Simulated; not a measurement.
# CdC4: a trial structure relaxed, part 3 of 3

Where does this trial cell of CdC4 go when cell and atoms are let free?

DFT PBE, scalar-relativistic, plane waves, PAW. The steps go on from the part before.

**5. Final relaxation**

The end of the coarse run is made exact in the group found at a tolerance of 0.06 Å and reduced to its primitive cell.

The input, input.yaml:

```yaml
crystal:
  lattice:
    - [3.5964451373, 0.0, 0.0]
    - [0.0, 3.5964451373, 0.0]
    - [0.0, 0.0, 3.5964451373]
  atoms:
    - { symbol: Cd, position: [0.5, 0.5, 0.5] }
    - { symbol: C, position: [0.5, 0.0, 0.0] }
    - { symbol: C, position: [0.0, 0.5, 0.0] }
    - { symbol: C, position: [0.0, 0.0, 0.5] }
    - { symbol: C, position: [0.0, 0.0, 0.0] }
basis:
  ecutwfc: 420
kpoints:
  mp_grid: { grid: [10, 10, 10] }
hamiltonian:
  xc: pbe
scf:
  occupations: { method: gaussian, width: 0.1 }
output:
  forces: true
  stress: true
  eigenvalues: true
  write_density: true
  write_potential: true
  elf: true
  volumetric_format: npy
relax:
  adjacent_minimum: "off"
  f_tol: 0.01
  max_steps: 80
  cell: { stress_tol: 0.05 }
```

On the command line:

```console
> dft run input.yaml --threads 1 --pin off --max-ram 2048MiB --backend cpu --events-out ev --progress --plain --runs-dir out
```

Output:

```text
Warning: RAYON_NUM_THREADS=1 ignored (pool sized by the plan → 1); use --threads N
Engine: dft, aarch64-unknown-linux-gnu
Pseudopotentials: kind: paw
Pseudopotential: Cd, paw, valence charge 20, recommended cutoff 420 eV (normal), Cd.paw
Pseudopotential: C, paw, valence charge 4, recommended cutoff 420 eV (normal), C.paw
Functional definition: PBE
  parameter kappa = 0.804
  parameter beta = 0.06672455060314922
  exchange = pbe_x(kappa = kappa, mu = beta*pi^2/3)
  correlation = pbe_c(beta = beta)
Crystal: 5 atoms, lattice volume = 46.518 Å³
Basis set: ecut = 420 eV, 925 PW (Γ), exchange–correlation on 50×50×50 points (8 copies of the dense FFT grid, shifted against one another)
Bands: 23, of which v1, the nominal top of the filled ones, is band 18 counted from 1 (17 counted from 0)
Symmetry: 48 space group operations
Space group: Pm-3m (ITA 221), of the structure as read, at distance tolerance 3.6e-5 Å
k-points: 56 of 1000
Non-local potential: Cd, projectors of the file, l = 0: 3, l = 1: 2, l = 2: 2, l = 3: 1
Non-local potential: C, projectors of the file, l = 0: 2, l = 1: 2, l = 2: 1
PAW form: soft (Blöchl's): semilocal exchange-correlation on the pseudo side does not see the compensation charge
PAW one-centre angular grid: Cd, 590 points (default); XC on 64 Gauss nodes
PAW one-centre angular grid: C, 110 points (default); XC on 64 Gauss nodes
Initial density: superposition of atomic densities (neutral atoms: chi_scale 0, normalization atom), corrected by the library's trained network
Initial wavefunctions: pseudopotential atomic-orbital guess
Functional: x = pbe(κ = 0.804, μ = 0.2195149727645171), c = pbe(β = 0.06672455060314922)
SCF iter   1: F=—  HF=-9242.785711 eV  |F-HF|=—  |Δ(HF+E_count)|=         —  Δρ=1.25e-2  dr2=7.55e-2  ethr=1.77e-3  ⟨swp⟩=4.2  Hψ=4767  notcnv=0
preconditioner: auto → Kerker (q_TF=auto, 2.614 Å⁻¹)  [metal: Δε(μ)=0.047 eV  Ē_g=9.685 eV  σ=0.100 eV  W_gap=0.26  n_scr=18 (ndim 8)  ℏωp=28.8 eV  f_vac=0.000  D(μ)=1.44/eV (n_scr^D=6)]
SCF iter   2: F=—  HF=-9242.772957 eV  |F-HF|=—  |Δ(HF+E_count)|=   1.28e-2  Δρ=6.87e-3  dr2=2.34e-2  ethr=2.10e-4  ⟨swp⟩=1.0  Hψ=1737  notcnv=0
SCF iter   3: F=—  HF=-9242.766348 eV  |F-HF|=—  |Δ(HF+E_count)|=   6.61e-3  Δρ=1.05e-3  dr2=8.65e-4  ethr=6.51e-5  ⟨swp⟩=2.1  Hψ=1782  notcnv=0
SCF iter   4: F=—  HF=-9242.766033 eV  |F-HF|=—  |Δ(HF+E_count)|=   3.15e-4  Δρ=3.91e-4  dr2=6.51e-5  ethr=2.40e-6  ⟨swp⟩=2.1  Hψ=1863  notcnv=0
SCF iter   5: F=—  HF=-9242.766076 eV  |F-HF|=—  |Δ(HF+E_count)|=   4.30e-5  Δρ=1.10e-4  dr2=6.33e-6  ethr=1.81e-7  ⟨swp⟩=2.7  Hψ=2467  notcnv=0  defer=5
SCF iter   6: F=—  HF=-9242.766075 eV  |F-HF|=—  |Δ(HF+E_count)|=   1.16e-6  Δρ=1.99e-5  dr2=1.43e-7  ethr=1.76e-8  ⟨swp⟩=2.1  Hψ=1792  notcnv=0  defer=5
SCF iter   7: F=-9242.766075 eV  HF=-9242.766075 eV  |F-HF|=1.15e-10  |Δ(HF+E_count)|=   2.84e-8  Δρ=3.32e-6  dr2=2.93e-9  ethr=2.78e-10  ⟨swp⟩=8.8  Hψ=7370  notcnv=0
SCF 1 converged in 7 iterations: F = -9242.766075 eV  dr2 = 2.93e-9
relax step   1: F+E_penalty+E_count = -9242.76607467 eV  Δ(F+E_penalty+E_count) = +0.000e0 eV  max|allowed force component| = 1.057e-28 eV/Å  Δτ_max = 0.0000 Å  P = -0.380 GPa  Ω = 46.518 Å³  (7 SCF iters, dr2 threshold 1.00e-7 eV, accepted)
Crystal: 5 atoms, lattice volume = 46.436 Å³
Initial density: handed on by an earlier stage of this run
Initial wavefunctions: those handed on with the density
iter 1 solved again at ethr=4.21e-8 eV; its pass at ethr=3.10e-3 eV (dr2=1.52e-5 eV) is discarded
SCF iter   1: F=—  HF=-9242.766362 eV  |F-HF|=—  |Δ(HF+E_count)|=         —  Δρ=1.78e-4  dr2=1.70e-5  ethr=4.21e-8  ⟨swp⟩=2.0  Hψ=7294  notcnv=0
preconditioner: auto → Kerker (q_TF=auto, 2.615 Å⁻¹)  [metal: Δε(μ)=0.004 eV  Ē_g=9.754 eV  σ=0.100 eV  W_gap=0.02  n_scr=18 (ndim 8)  ℏωp=28.8 eV  f_vac=0.000  D(μ)=1.51/eV (n_scr^D=6)]
SCF iter   2: F=—  HF=-9242.766419 eV  |F-HF|=—  |Δ(HF+E_count)|=   5.76e-5  Δρ=9.89e-5  dr2=6.18e-6  ethr=4.21e-8  ⟨swp⟩=1.0  Hψ=1288  notcnv=0
iter 3 did not close the SCF: its close was put off for the readings that it lacked (scf_convergence_deferred on its scf_iter line)
SCF iter   3: F=-9242.766417 eV  HF=-9242.766417 eV  |F-HF|=1.30e-7  |Δ(HF+E_count)|=   2.06e-6  Δρ=1.41e-5  dr2=1.82e-7  ethr=1.72e-8  ⟨swp⟩=2.1  Hψ=1700  notcnv=0
iter 4 did not close the SCF: its close was put off for the readings that it lacked (scf_convergence_deferred on its scf_iter line)
SCF iter   4: F=-9242.766417 eV  HF=-9242.766417 eV  |F-HF|=7.78e-9  |Δ(HF+E_count)|=   4.60e-8  Δρ=6.34e-6  dr2=1.62e-8  ethr=5.05e-10  ⟨swp⟩=2.1  Hψ=1680  notcnv=0
iter 5 did not close the SCF: its close was put off for the readings that it lacked (scf_convergence_deferred on its scf_iter line)
SCF iter   5: F=-9242.766417 eV  HF=-9242.766417 eV  |F-HF|=1.96e-10  |Δ(HF+E_count)|=   4.73e-9  Δρ=1.18e-6  dr2=6.28e-10  ethr=4.51e-11  ⟨swp⟩=2.6  Hψ=2364  notcnv=0
SCF iter   6: F=-9242.766417 eV  HF=-9242.766417 eV  |F-HF|=5.46e-12  |Δ(HF+E_count)|=  2.00e-11  Δρ=2.62e-7  dr2=2.10e-11  ethr=1.75e-12  ⟨swp⟩=4.2  Hψ=6007  notcnv=0
SCF 2 converged in 6 iterations: F = -9242.766417 eV  dr2 = 2.10e-11
relax step   2: F+E_penalty+E_count = -9242.76641725 eV  Δ(F+E_penalty+E_count) = -3.426e-4 eV  max|allowed force component| = 8.131e-29 eV/Å  Δτ_max = 0.0000 Å  P = -0.095 GPa  Ω = 46.436 Å³  energy of the carried Pulay correction = +2.212e-4 eV  (6 SCF iters, dr2 threshold 3.62e-7 eV, accepted)
Crystal: 5 atoms, lattice volume = 46.409 Å³
iter 1 solved again at ethr=4.70e-9 eV; its pass at ethr=3.10e-3 eV (dr2=1.69e-6 eV) is discarded
SCF iter   1: F=—  HF=-9242.766439 eV  |F-HF|=—  |Δ(HF+E_count)|=         —  Δρ=5.98e-5  dr2=1.90e-6  ethr=4.70e-9  ⟨swp⟩=2.0  Hψ=7306  notcnv=0
preconditioner: auto → Kerker (q_TF=auto, 2.615 Å⁻¹)  [metal: Δε(μ)=0.004 eV  Ē_g=9.759 eV  σ=0.100 eV  W_gap=0.02  n_scr=18 (ndim 8)  ℏωp=28.8 eV  f_vac=0.000  D(μ)=1.51/eV (n_scr^D=6)]
SCF iter   2: F=—  HF=-9242.766499 eV  |F-HF|=—  |Δ(HF+E_count)|=   5.99e-5  Δρ=3.30e-5  dr2=6.89e-7  ethr=4.70e-9  ⟨swp⟩=1.0  Hψ=1288  notcnv=0
iter 3 did not close the SCF: its close was put off for the readings that it lacked (scf_convergence_deferred on its scf_iter line)
SCF iter   3: F=-9242.766499 eV  HF=-9242.766499 eV  |F-HF|=1.51e-8  |Δ(HF+E_count)|=   2.30e-7  Δρ=4.82e-6  dr2=2.10e-8  ethr=1.91e-9  ⟨swp⟩=2.1  Hψ=1694  notcnv=0
iter 4 did not close the SCF: its close was put off for the readings that it lacked (scf_convergence_deferred on its scf_iter line)
SCF iter   4: F=-9242.766499 eV  HF=-9242.766499 eV  |F-HF|=8.89e-10  |Δ(HF+E_count)|=   5.30e-9  Δρ=2.17e-6  dr2=1.90e-9  ethr=5.85e-11  ⟨swp⟩=2.1  Hψ=1677  notcnv=0
iter 5 did not close the SCF: its close was put off for the readings that it lacked (scf_convergence_deferred on its scf_iter line)
SCF iter   5: F=-9242.766499 eV  HF=-9242.766499 eV  |F-HF|=2.55e-11  |Δ(HF+E_count)|=  5.37e-10  Δρ=4.03e-7  dr2=7.33e-11  ethr=5.29e-12  ⟨swp⟩=2.7  Hψ=2382  notcnv=0
SCF iter   6: F=-9242.766499 eV  HF=-9242.766499 eV  |F-HF|=1.82e-12  |Δ(HF+E_count)|=  1.82e-12  Δρ=9.05e-8  dr2=2.55e-12  ethr=1.00e-12  ⟨swp⟩=4.1  Hψ=5192  notcnv=0
SCF 3 converged in 6 iterations: F = -9242.766499 eV  dr2 = 2.55e-12
relax step   3: F+E_penalty+E_count = -9242.76649887 eV  Δ(F+E_penalty+E_count) = -8.162e-5 eV  max|allowed force component| = 5.233e-30 eV/Å  Δτ_max = 0.0000 Å  P = +0.000 GPa  Ω = 46.409 Å³  energy of the carried Pulay correction = +2.947e-4 eV  (6 SCF iters, accepted)
Initial wavefunctions: pseudopotential atomic-orbital guess (no wavefunctions were taken with the density)
iter 1 solved again at ethr=5.06e-9 eV; its pass at ethr=3.10e-3 eV (dr2=1.82e-6 eV) is discarded
SCF iter   1: F=—  HF=-9242.766150 eV  |F-HF|=—  |Δ(HF+E_count)|=         —  Δρ=1.12e-5  dr2=9.55e-9  ethr=5.06e-9  ⟨swp⟩=3.1  Hψ=8592  notcnv=0
preconditioner: auto → Kerker (q_TF=auto, 2.615 Å⁻¹)  [metal: Δε(μ)=0.004 eV  Ē_g=9.760 eV  σ=0.100 eV  W_gap=0.02  n_scr=18 (ndim 8)  ℏωp=28.8 eV  f_vac=0.000  D(μ)=1.51/eV (n_scr^D=6)]
SCF iter   2: F=—  HF=-9242.766211 eV  |F-HF|=—  |Δ(HF+E_count)|=   6.03e-5  Δρ=5.92e-6  dr2=2.38e-9  ethr=2.65e-11  ⟨swp⟩=2.2  Hψ=2311  notcnv=0
SCF iter   3: F=—  HF=-9242.766211 eV  |F-HF|=—  |Δ(HF+E_count)|=   5.37e-9  Δρ=8.51e-7  dr2=6.46e-11  ethr=6.61e-12  ⟨swp⟩=2.0  Hψ=2068  notcnv=0
iter 4 did not close the SCF: its close was put off for the readings that it lacked (scf_convergence_deferred on its scf_iter line)
SCF iter   4: F=-9242.766211 eV  HF=-9242.766211 eV  |F-HF|=1.82e-12  |Δ(HF+E_count)|=  1.11e-10  Δρ=1.24e-7  dr2=3.59e-12  ethr=1.00e-12  ⟨swp⟩=1.0  Hψ=1288  notcnv=0
iter 5 did not close the SCF: its close was put off for the readings that it lacked (scf_convergence_deferred on its scf_iter line)
SCF iter   5: F=-9242.766211 eV  HF=-9242.766211 eV  |F-HF|=0.00e0  |Δ(HF+E_count)|=    0.00e0  Δρ=2.39e-8  dr2=4.05e-13  ethr=1.00e-12  ⟨swp⟩=1.0  Hψ=1288  notcnv=0
iter 6 did not close the SCF: its close was put off for the readings that it lacked (scf_convergence_deferred on its scf_iter line)
SCF iter   6: F=-9242.766211 eV  HF=-9242.766211 eV  |F-HF|=0.00e0  |Δ(HF+E_count)|=    0.00e0  Δρ=7.39e-9  dr2=2.95e-14  ethr=1.00e-12  ⟨swp⟩=1.0  Hψ=1288  notcnv=0
iter 7 did not close the SCF: its close was put off for the readings that it lacked (scf_convergence_deferred on its scf_iter line)
SCF iter   7: F=-9242.766211 eV  HF=-9242.766211 eV  |F-HF|=0.00e0  |Δ(HF+E_count)|=  1.82e-12  Δρ=3.88e-9  dr2=5.89e-15  ethr=1.00e-12  ⟨swp⟩=1.0  Hψ=1288  notcnv=0
SCF iter   8: F=-9242.766211 eV  HF=-9242.766211 eV  |F-HF|=1.82e-12  |Δ(HF+E_count)|=  3.64e-12  Δρ=7.88e-10  dr2=1.16e-16  ethr=1.00e-12  ⟨swp⟩=2.0  Hψ=3465  notcnv=0
SCF 4 converged in 8 iterations: F = -9242.766211 eV  dr2 = 1.16e-16
relax step   4: F+E_penalty+E_count = -9242.76621071 eV  Δ(F+E_penalty+E_count) = +2.882e-4 eV  max|allowed force component| = 1.692e-29 eV/Å  Δτ_max = 0.0000 Å  P = -0.007 GPa  Ω = 46.409 Å³  stress off target by 6.73e-3 GPa  SCF on the basis re-selected at this cell (its energy is not comparable with the rows above)  (8 SCF iters)
basis re-selected at this cell: Δ(F+E_penalty+E_count) = +2.882e-4 eV, ΔP = -0.007 GPa vs the last step (what re-selecting the basis moved, of the pressure what is left beyond the Pulay correction that the steps carried, after the strain that the cell walked since its last selection, with what the two solves' SCF thresholds leave and, on support functions, any second-order correction that the steps lacked; it is no measure of the basis error at this ecutwfc). This SCF's stress stands 6.73e-3 GPa from its target on what of the cell is left free (relax.cell.stress_tol is 5.00e-2 GPa) and its largest allowed force component is 1.69e-29 eV/Å (relax.f_tol is 1.00e-2 eV/Å): within both
SCF converged after 8 iterations
Free energy (F): -9242.766211 eV
Harris-Foulkes:  -9242.766211 eV  (|F-HF|=1.82e-12)
Internal energy: -9242.758649 eV  (E = F + TS)
E sigma→0 (E₀):  -9242.762430 eV
Entropy (-TS):   -0.007562 eV (-1.512 meV/atom)
Fermi energy:    13.174006 eV
--- Per-component energies (eV) ---
  E_band       = -320.146263
  E_kinetic    = 829.572226
  E_local      = -3305.683272  (includes V_loc(G=0)·N_el)
  E_nonlocal   = 144.598770
  E_hartree    = 1510.773708
  E_xc         = -363.253433
  E_vxc        = -452.540777  (∫ρ·V_xc dr)
  E_paw        = -4473.400176  (= ΣΔE_a)
  E_vpaw       = -557.640655  (= ΣTr[D̂ρ^β])
  E_aug_tail   = 0.000030  (compensation charges beyond the density's cutoff)
  E_ewald      = -3585.366502
  E_smearing   = -0.007562  (= −TS)
  E_closure    = 0.000000  (closes the sum)
  Σ components = -9242.766211   (vs F -9242.766211, Δ=0.00e0)
--- Forces (eV/Å), atoms counted from 1 ---
  atom   1  Cd     0.00000000     0.00000000    -0.00000000
  atom   2  C     -0.00000000    -0.00000000     0.00000000
  atom   3  C      0.00000000    -0.00000000    -0.00000000
  atom   4  C     -0.00000000    -0.00000000    -0.00000000
  atom   5  C     -0.00000000    -0.00000000     0.00000000
  max |Σ_I F_I| component: 2.06e-29 eV/Å
--- Stress (GPa, compression-positive) ---
       -0.006734       0.000000       0.000000
        0.000000      -0.006734      -0.000000
        0.000000      -0.000000      -0.006734
  P = ⅓ Tr σ = -0.0067 GPa (-0.067 kbar)
--- Band table (eV; the first three rows and the last of 56) ---
  k-point 0: bands = ["-89.3155", "-50.3784", "-50.3784", "-50.3784", "-4.3336", "3.3678", "3.3678", "4.7791", "4.7791", "4.7791", "5.2479", "5.2479", "5.2479", "6.8639", "6.8639", "8.5310", "13.5651", "13.5651", "13.5651", "13.6611", "13.6611", "13.6611", "19.3807"]
  k-point 1: bands = ["-89.3155", "-50.3786", "-50.3783", "-50.3783", "-4.2553", "3.0318", "3.4212", "4.5929", "4.5929", "4.7812", "4.9253", "5.4821", "5.4821", "6.7755", "7.2737", "9.0333", "13.2891", "13.3851", "13.3851", "13.6360", "13.7143", "13.7143", "19.6451"]
  k-point 2: bands = ["-89.3155", "-50.3793", "-50.3783", "-50.3783", "-4.0291", "2.1252", "3.5746", "4.3295", "4.3295", "4.7832", "4.7867", "5.8845", "5.8845", "6.5311", "7.6354", "10.4676", "12.6202", "12.8485", "12.8485", "13.5748", "13.9408", "13.9408", "20.2721"]
  k-point 55: bands = ["-89.3152", "-50.3807", "-50.3807", "-50.3807", "-0.8226", "0.9683", "0.9683", "0.9683", "5.0109", "5.0109", "5.7764", "5.7764", "5.7764", "7.4637", "7.4637", "7.4637", "13.3524", "15.1320", "15.1320", "16.3010", "16.3010", "16.3010", "17.5435"]
--- Relaxed structure (3 steps of the walk, 3 accepted, 1 SCFs on fresh bases) ---
  F+E_penalty+E_count = -9242.76621071 eV   max|allowed force component| = 1.692e-29 eV/Å   (the final SCF, on the basis selected at the relaxed cell)
  cell:  # Å, volume = 46.4090 Å³
    - [3.593634887149749, 0.0, -4.81482486096809e-35]
    - [0.0, 3.593634887149749, -1.2037062152420224e-35]
    - [-1.6049416203226965e-35, -1.2037062152420224e-35, 3.593634887149749]
  atoms:
    - { symbol: Cd, position: [0.5, 0.5, 0.5] }
    - { symbol: C, position: [0.5, -3.570062234259358e-36, 3.3469333446044353e-37] }
    - { symbol: C, position: [-5.2662108429341105e-47, 0.5, 3.3469333446450346e-37] }
    - { symbol: C, position: [-1.0999094973206908e-46, -2.231288895818518e-37, 0.5] }
    - { symbol: C, position: [-1.561902227536859e-35, -2.2312888954938196e-37, -1.3387733378864255e-36] }
```

Run time: 16 s. Hardware: 1 thread of Arm Neoverse V1, shared host; peak memory 0.34 GiB.

Relaxation path:

| step | E - E(step 1) (eV/cell) | largest force component (eV/Å) | pressure (GPa) | volume (Å³) |
| --- | --- | --- | --- | --- |
| 1 | 0.0000 | 0.0000 | -0.38 | 46.52 |
| 2 | -0.0003 | 0.0000 | -0.10 | 46.44 |
| 3 | -0.0004 | 0.0000 | 0.00 | 46.41 |
| 4 | -0.0001 | 0.0000 | -0.01 | 46.41 |

Step 1 is the start. Step 4 repeats the geometry before it on a plane-wave basis chosen anew for that cell, so its energy need not be comparable with the rows above.

|  | before | after | change |
| --- | --- | --- | --- |
| a (Å) | 3.596 | 3.594 | -0.1 % |
| b (Å) | 3.596 | 3.594 | -0.1 % |
| c (Å) | 3.596 | 3.594 | -0.1 % |
| volume (Å³/atom) | 9.30 | 9.28 | -0.2 % |
| shortest distance (Å) | 1.798 | 1.797 | -0.1 % |
| space group (0.01 Å) | Pm-3m | Pm-3m | same |

The run keeps the 48 symmetry operations of the start, so it could not have lowered the symmetry.

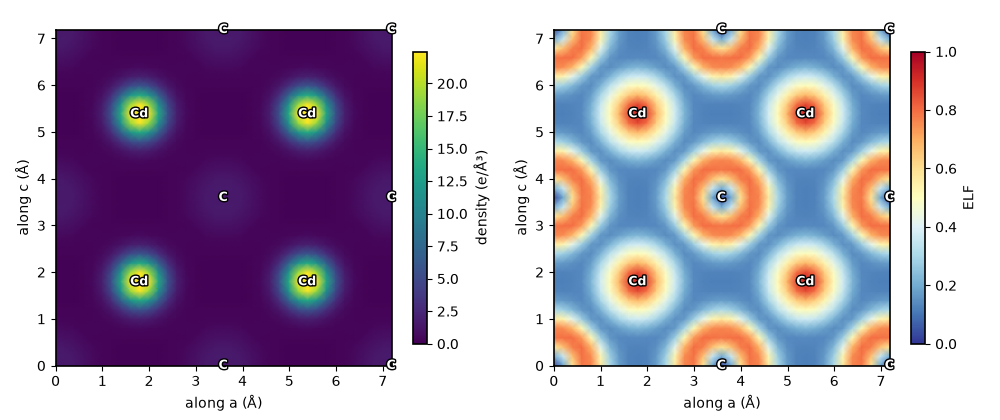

Density (left) and ELF (right) in a lattice plane of the grid's cell (edges 3.59 and 3.59 Å, at 0.500 of the third edge), which holds Cd and C. Only atoms in the plane are labelled; the density scale stops at 22.45 e/Å³. Both are smooth fields of the valence electrons: close to the nuclei they are not physical.

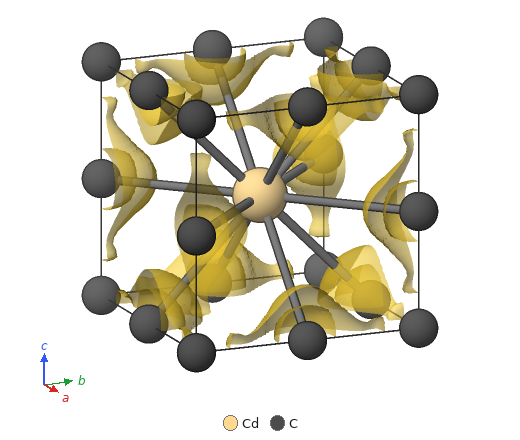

Surface of ELF = 0.74, drawn in one cell.

Outside the cores ELF peaks at 0.84 on the C–C line, 0.6 Å from C; 0.80 in the shell around C, 0.7 Å from C.

**6. Summary of results**

The summary covers parts 1 to 3. Changes of volume or cell count from the first structure of part 1.

```
                              quantity                                                                      value
symmetry at the end (tolerance 0.05 Å)                                                space group Pm-3m (No. 221)
                     conventional cell  a = 3.594 Å, b = 3.594 Å, c = 3.594 Å, α = 90.00°, β = 90.00°, γ = 90.00°
                                volume                                                               9.28 Å³/atom
              energy over the elements                                                              +3.09 eV/atom
                       gap on the mesh                                                               none (metal)
```

In words: The space group Pm-3m (No. 221) is kept, and the volume per atom shrinks by 28.1 % from the first guess. With a positive formation energy it can't be a ground state. No finished test with a distortion of lower symmetry is shown, so the end may be a saddle point.
